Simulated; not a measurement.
**BrH3O2Si: energies of removing a hydrogen**

Aim: energies of removing a hydrogen, for BrH3O2Si, run from a script. SMILES: O[SiH](O)Br.

Computed with an electronic-structure code, driven from Python. Level of theory: r2SCAN+D3(BJ)/def2-SVP.

## (1) The system

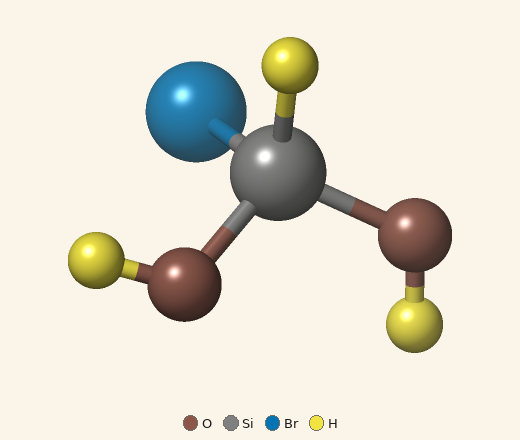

The starting structure, viewed from a chosen angle; oxygen brown, silicon grey, bromine blue, hydrogen yellow.

The script holds or builds the structure itself.

## (2) The script

The input, brh3o2si_bde.py:

```python
# -*- coding: utf-8 -*-
"""X-H bond energies and deprotonation of BrH3O2Si without relaxation."""

from dataclasses import dataclass

import dft


@dataclass(frozen=True)
class Options:
    basis_set: str = "def2-SVP"
    functional: str = "r2scan"
    vdw: str = "d3bj"


cfg = Options()


def energy(molecule, charge=0, unpaired=0):
    calc = molecule.calculation().basis(gaussian=cfg.basis_set).functional(cfg.functional, dispersion=cfg.vdw)
    if charge:
        calc = calc.charge(charge)
    if unpaired:
        calc = calc.spin("collinear", total=unpaired)
    report = calc.run(threads=1, pin="off").report
    if report["published_state_doubts"]:
        print("  doubts:", report["published_state_doubts"])
    return report["free_energy_ev"]

def without(molecule, index):
    rest = dft.Crystal.molecule()
    for i, site in enumerate(molecule.cartesian_sites):
        if i != index:
            rest = rest.atom(site.symbol, site.position_ang)
    return rest

system = (
    dft.Crystal.molecule()
    .atom("O", (0.044, 1.5637, -0.2071))
    .atom("Si", (0.0569, 0.0687, 0.3736))
    .atom("O", (0.6168, -0.9179, -0.8218))
    .atom("Br", (-1.9102, -0.5867, 0.83))
    .atom("H", (-0.2631, 1.6589, -1.1679))
    .atom("H", (0.9229, 0.0111, 1.5686))
    .atom("H", (0.5939, -1.8658, -0.6212))
)

whole = energy(system, 0)
hydrogen = energy(dft.Crystal.molecule().atom("H", (0, 0, 0)), 0, 1)
print(f"E(molecule) = {whole:.5f} eV, E(H) = {hydrogen:.5f} eV")
for index in [6, 5]:
    radical = energy(without(system, index), 0, 1)
    print(f"H{index}: homolysis {96.485332 * (radical + hydrogen - whole):.1f} kJ/mol")
    anion = energy(without(system, index), -1)
    print(f"H{index}: loss of a proton {96.485332 * (anion - whole):.1f} kJ/mol")
```

## (3) Launch

Run with:

```sh
python brh3o2si_bde.py
```

Log:

```text
DeckWarning: the engine holds no damping parameters fitted to this dispersion correction and functional, so the run takes those fitted to r2scan beside the three-body term, which d3bj leaves out (hamiltonian.dispersion, under Limitations)
E(molecule) = -82053.32693 eV, E(H) = -13.58417 eV
H6: homolysis 502.4 kJ/mol
H6: loss of a proton 1569.4 kJ/mol
H5: homolysis 397.8 kJ/mol
H5: loss of a proton 1683.6 kJ/mol
```

(Warnings from the package without file and line.)

It took 24 s on 1 thread of Intel Xeon 6975P-C (Granite Rapids), shared host; peak memory 0.3 GiB.

## (4) What the script built

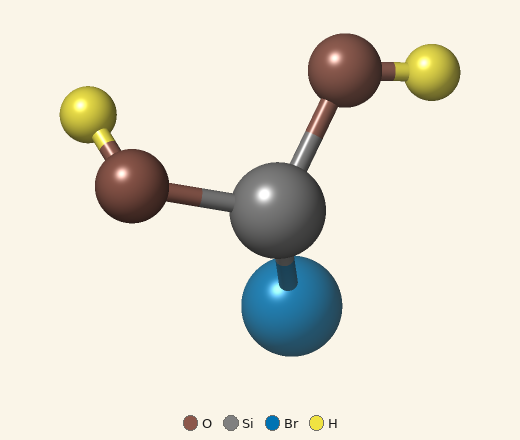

The system of run 6 as the script built it (6 atoms; oxygen brown, silicon grey, bromine blue, hydrogen yellow).

Lines on the test bed's own set-up are left out of the output.

A comment line of the script is reworded here; the code is as run.

## (5) What each run gave

From the records of these 6 runs:

| run | system | unpaired or total moment | energy (eV) | <S²> | SCF cycles | CPU time (s) |
| --- | --- | --- | --- | --- | --- | --- |
| 1 | BrH3O2Si | not set | -82053.3269 | 0.00 | 16 | 2.1 |
| 2 | H | 1 | -13.5842 | 0.75 | 5 | 0.14 |
| 3 | BrH2O2Si | 1 | -82034.5355 | 0.75 | 44 | 13 |
| 4 | BrH2O2Si, charge -1 | not set | -82037.0611 | 0.00 | 17 | 2 |
| 5 | BrH2O2Si | 1 | -82035.6199 | 0.75 | 16 | 3.5 |
| 6 | BrH2O2Si, charge -1 | not set | -82035.8776 | 0.00 | 17 | 2 |

Totals carry meaning only in balanced differences at one level of theory.

## (6) What came out

| quantity | value |
| --- | --- |
| weakest bond to hydrogen among those tried (homolysis) | H5 (counted from 0), 397.8 kJ/mol |
| easiest loss of a proton among those tried | H6, 1569.4 kJ/mol |
| runs compared | 6 |

**Reading.** Atoms are numbered as in the script, from 0. The fragments aren't relaxed and zero-point energy is left out, so these aren't bond dissociation enthalpies. Losing a bare proton in the gas phase costs far more than homolysis, as charges must be parted. All 6 runs converged, in 5 to 44 cycles. Notes:
- The geometry is a force-field or estimated start, not a minimum of this method, and the basis set is short of its limit. All parts are taken at fixed geometry, without zero-point energy.
- The spin-orbit lowering of heavy atoms is left out.
- Anions want diffuse functions, which this basis lacks.
- A dispersion term here runs with damping parameters fitted for another variant or functional.
